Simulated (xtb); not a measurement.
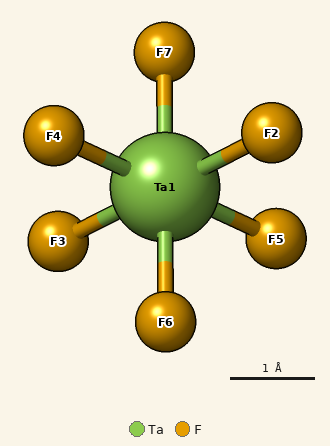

**Figure 1.** The starting structure (ball-and-stick view, seen at a tilt; atoms are numbered from 1 in the order of the input). Sticks mark near contacts.

Geometry relaxation of TaF$_{6}$ (charge −1) (part 1 of 2)

- system: TaF$_{6}$, charge −1, SMILES [F][Ta-]([F])([F])([F])([F])[F]
- method: GFN1-xTB, ALPB solvent toluene (xtb 6.7.1)

The geometry was optimised with GFN1-xTB.

Input file (mol.xyz):
```
7
start
Ta    -0.00003100    -0.00001500    -0.00002500
F     -0.01645900    -0.00871200     1.84127800
F      0.01650900     0.00877400    -1.84132500
F      1.84128700     0.00486500     0.01648500
F     -1.84134300    -0.00488400    -0.01645900
F     -0.00495000     1.84136100     0.00870700
F      0.00499700    -1.84138900    -0.00865000
```

File .CHRG:
```
-1
```

File .UHF:
```
0
```

File input.inp:
```
$gbsa
   gbsagrid=extreme
$end
```

Command:
```bash
xtb mol.xyz --opt --gfn 1 --alpb toluene --input input.inp > run.log 2> xtb.err
```

Log:
```
* xtb version 6.7.1
   ID    Z sym.   atoms
    1   73 Ta     1
    2    9 F      2-7

           -------------------------------------------------
          |                Calculation Setup                |
           -------------------------------------------------

          program call               : xtb mol.xyz --opt --gfn 1 --alpb toluene --input input.inp
          coordinate file            : mol.xyz
          omp threads                :                     1

           -------------------------------------------------
          |                 G F N 1 - x T B                 |
           -------------------------------------------------

      * Hamiltonian:
        H0-scaling (s, p, d)           1.850000    2.250000    2.000000
        zeta-weighting                 0.000000
      * Dispersion:
        s8                             2.400000
        a1                             0.630000
        a2                             5.000000
        s9                             0.000000
      * Repulsion:
        kExp                           1.500000
        rExp                           1.000000
      * Coulomb:
        alpha                          2.000000
        third order                    atomic
        anisotropic                    false
      * Halogen bond correction:
        rad-scale                      1.300000
        damping                        0.440000

      * Solvation model:               ALPB
        Solvent                        toluene
        Parameter file                 internal GFN1-xTB/ALPB
        Dielectric constant                2.3741E+00
        Reference state                gsolv [1 M gas/solution]
        Free energy shift                  3.5550E-03 Eh       2.2308E+00 kcal/mol
        Temperature                        2.9815E+02 K
        Density                            8.6700E-01 kg/L
        Solvent mass                       9.2140E+01 g/mol
        Interaction kernel             P16
        Born radius scaling (c1)           1.4996E+00
        Born radii integrator          GBOBC
        Born offset                        0.0000E+00 a0       0.0000E+00 AA
        H-bond correction              false
        Ion screening                  false
        Surface tension                    1.0000E-05 Eh       1.5569E+01 dyn/cm
        Grid points                              5810 per atom

          ...................................................
          :                      SETUP                      :
          :.................................................:
          :  # basis functions                  34          :
          :  # atomic orbitals                  33          :
          :  # shells                           15          :
          :  # electrons                        48          :
          :  # halogen bonds                     0          :
          :  max. iterations                   250          :
          :  Hamiltonian                  GFN1-xTB          :
          :  restarted?                      false          :
          :  GBSA solvation                   true          :
          :  PC potential                    false          :
          :  electronic temp.          300.0000000     K    :
          :  accuracy                    1.0000000          :
          :  -> integral cutoff          0.2500000E+02      :
          :  -> integral neglect         0.1000000E-07      :
          :  -> SCF convergence          0.1000000E-05 Eh   :
          :  -> wf. convergence          0.2000000E-04 e    :
          :  Broyden damping             0.4000000          :
          :  net charge                         -1          :
          :  unpaired electrons                  0          :
          ...................................................

 iter      E             dE          RMSdq      gap      omega  full diag
   1    -33.4918091 -0.334918E+02  0.733E+00    6.58       0.0  T
   2    -33.5029517 -0.111426E-01  0.392E+00    6.09       1.0  T
   3    -33.5040659 -0.111419E-02  0.851E-01    5.78       1.0  T
   4    -33.5043094 -0.243538E-03  0.141E-01    5.90       1.0  T
   5    -33.5043287 -0.192968E-04  0.435E-03    5.87       8.7  T
   6    -33.5043287  0.924577E-08  0.394E-03    5.87       9.6  T
   7    -33.5043287 -0.101556E-07  0.850E-06    5.87    4449.1  T
   8    -33.5043287 -0.106581E-12  0.121E-07    5.87  100000.0  T

   *** convergence criteria satisfied after 8 iterations ***

         #    Occupation            Energy/Eh            Energy/eV
      -------------------------------------------------------------
         1        2.0000           -0.7414483             -20.1758
       ...           ...                  ...                  ...
        18        2.0000           -0.3795628             -10.3284
        19        2.0000           -0.3764125             -10.2427
        20        2.0000           -0.3764120             -10.2427
        21        2.0000           -0.3764114             -10.2427
        22        2.0000           -0.3740257             -10.1778
        23        2.0000           -0.3740254             -10.1777
        24        2.0000           -0.3740253             -10.1777 (HOMO)
        25                         -0.1581926              -4.3046 (LUMO)
        26                         -0.1581906              -4.3046
        27                         -0.1581902              -4.3046
        28                          0.1460987               3.9755
        29                          0.1461043               3.9757
       ...                                ...                  ...
        33                          0.4661750              12.6853
      -------------------------------------------------------------
                  HL-Gap            0.2158327 Eh            5.8731 eV
             Fermi-level           -0.2661090 Eh           -7.2412 eV

 SCC (total)                   0 d,  0 h,  0 min,  0.013 sec
 SCC setup                      ...        0 min,  0.001 sec (  5.742%)
 Dispersion                     ...        0 min,  0.000 sec (  0.538%)
 classical contributions        ...        0 min,  0.000 sec (  0.058%)
 integral evaluation            ...        0 min,  0.002 sec ( 15.575%)
 iterations                     ...        0 min,  0.005 sec ( 38.468%)
 molecular gradient             ...        0 min,  0.005 sec ( 38.617%)
 printout                       ...        0 min,  0.000 sec (  0.935%)

         :::::::::::::::::::::::::::::::::::::::::::::::::::::
         ::                     SUMMARY                     ::
         :::::::::::::::::::::::::::::::::::::::::::::::::::::
         :: total energy             -33.475735852962 Eh    ::
         :: total w/o Gsasa/hb       -33.476948908281 Eh    ::
         :: gradient norm              0.000450886042 Eh/a0 ::
         :: HOMO-LUMO gap              5.873107752390 eV    ::
         ::.................................................::
         :: SCC energy               -33.504328697108 Eh    ::
         :: -> electrostatic           0.368316443344 Eh    ::
         :: -> Gsolv                  -0.051113311419 Eh    ::
         ::    -> Gelec               -0.052326366739 Eh    ::
         ::    -> Gsasa               -0.002341924775 Eh    ::
         ::    -> Ghb                  0.000000000000 Eh    ::
         ::    -> Gshift               0.003554980094 Eh    ::
         :: repulsion energy           0.030302214348 Eh    ::
         :: dispersion energy         -0.001709370202 Eh    ::
         :: halogen bond corr.         0.000000000000 Eh    ::
         :: add. restraining           0.000000000000 Eh    ::
         :: total charge              -1.000000000000 e     ::
         :::::::::::::::::::::::::::::::::::::::::::::::::::::

      -----------------------------------------------------------
     |                   =====================                   |
     |                        A N C O P T                        |
     |                   =====================                   |
     |               Approximate Normal Coordinate               |
     |                Rational Function Optimizer                |
      -----------------------------------------------------------
      -----------------------------------------------------------
     |                   =====================                   |
     |                        A N C O P T                        |
     |                   =====================                   |
     |               Approximate Normal Coordinate               |
     |                Rational Function Optimizer                |
      -----------------------------------------------------------

          ...................................................
          :                      SETUP                      :
          :.................................................:
          :   optimization level            normal          :
          :   max. optcycles                   200          :
          :   ANC micro-cycles                  20          :
          :   degrees of freedom                15          :
          :.................................................:
          :   RF solver                   davidson          :
          :   write xtbopt.log                true          :
          :   linear?                        false          :
          :   energy convergence         0.5000000E-05 Eh   :
          :   grad. convergence          0.1000000E-02 Eh/α :
          :   maxmium RF displ.          1.0000000          :
          :   Hlow (freq-cutoff)         0.1000000E-01      :
          :   Hmax (freq-cutoff)         5.0000000          :
          :   S6 in model hess.         20.0000000          :
          ...................................................

generating ANC from exact Hessian ...
Using Lindh-Hessian (1995)
 Shifting diagonal of input Hessian by    0.0000000000000000
 Lowest  eigenvalues of input Hessian
    0.000000    0.000000    0.000000    0.000000    0.000000    0.000000
    0.019174    0.023806    0.030981    0.038985    0.038986    0.038986
    0.049572    0.063205    0.076310    0.346914    0.346920    0.358200
 Highest eigenvalues
    0.346914    0.346920    0.358200    1.079789    1.096994    1.120806

........................................................................
.............................. CYCLE    1 ..............................
........................................................................

 iter      E             dE          RMSdq      gap      omega  full diag
   1    -33.5043287 -0.335043E+02  0.193E-08    5.87       0.0  T
   2    -33.5043287  0.142109E-13  0.105E-08    5.87  100000.0  T
   3    -33.5043287  0.284217E-13  0.173E-09    5.87  100000.0  T
     SCC iter.                  ...        0 min,  0.001 sec
     gradient                   ...        0 min,  0.006 sec
 * total energy  :   -33.4757359 Eh     change        0.6394885E-13 Eh
   gradient norm :     0.0004509 Eh/α   predicted     0.0000000E+00 (-100.00%)
   displ. norm   :     0.0019039 α      lambda       -0.5673697E-06
   maximum displ.:     0.0018871 α      in ANC's #12, #9, #4, ...

   *** GEOMETRY OPTIMIZATION CONVERGED AFTER 1 ITERATIONS ***

------------------------------------------------------------------------
 total energy gain   :         0.0000000 Eh        0.0000 kcal/mol
 total RMSD          :         0.0000000 a0        0.0000 Å
 total power (kW/mol):         0.0000000 (step)    0.0000 (real)
------------------------------------------------------------------------

 ANCopt (total)                0 d,  0 h,  0 min,  0.010 sec
 optimizer setup                ...        0 min,  0.000 sec (  0.810%)
 model hessian                  ...        0 min,  0.000 sec (  2.257%)
 ANC generation                 ...        0 min,  0.000 sec (  0.788%)
 coordinate transformation      ...        0 min,  0.000 sec (  0.082%)
 single point calculation       ...        0 min,  0.009 sec ( 93.713%)
 optimization log               ...        0 min,  0.000 sec (  0.712%)
 hessian update                 ...        0 min,  0.000 sec (  0.006%)
 rational function              ...        0 min,  0.000 sec (  0.914%)
```

Run time: the xtb run behind this (7 atoms in its input) took 0.06 s on one thread of Intel Xeon at 2.7 GHz. The host was shared with other jobs.
